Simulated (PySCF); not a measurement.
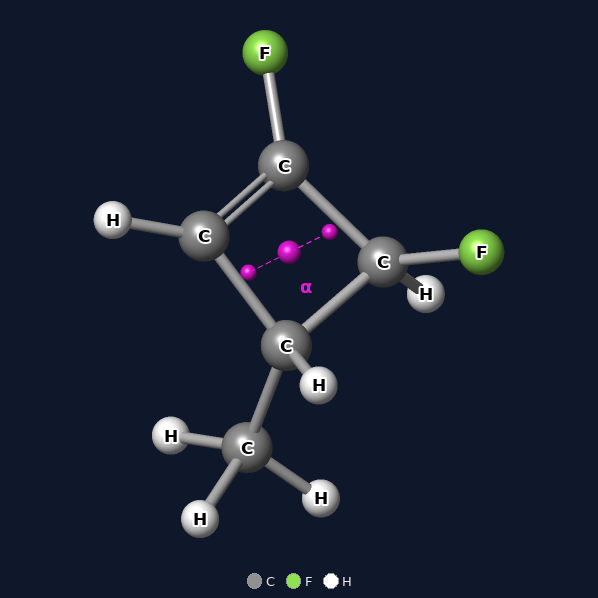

The small points mark where nucleus-independent chemical shifts (NICS) were computed: at the centre of each lettered ring and 1 Å above and below it. Geometry: a distorted geometry made from a computed GFN2-xTB structure, not a minimum. Level of theory: GIAO PBE0/pcSseg-1 NMR shielding, non-relativistic, gas phase (PySCF 2.14.0).

Give NICS(0), NICS(1) and the out-of-plane component NICS(1)zz for each ring (means of the two sides).

```json
{"ring": "α", "members": "C4", "NICS(0)": "−6.5", "NICS(1)": "−2.9", "NICS(1)zz": "0.4"}
```

Values in ppm.

Timing: the PBE0/pcSseg-1 NMR shielding run behind this (13 atoms in its input) took 11 s of wall time on one thread (processor not recorded).
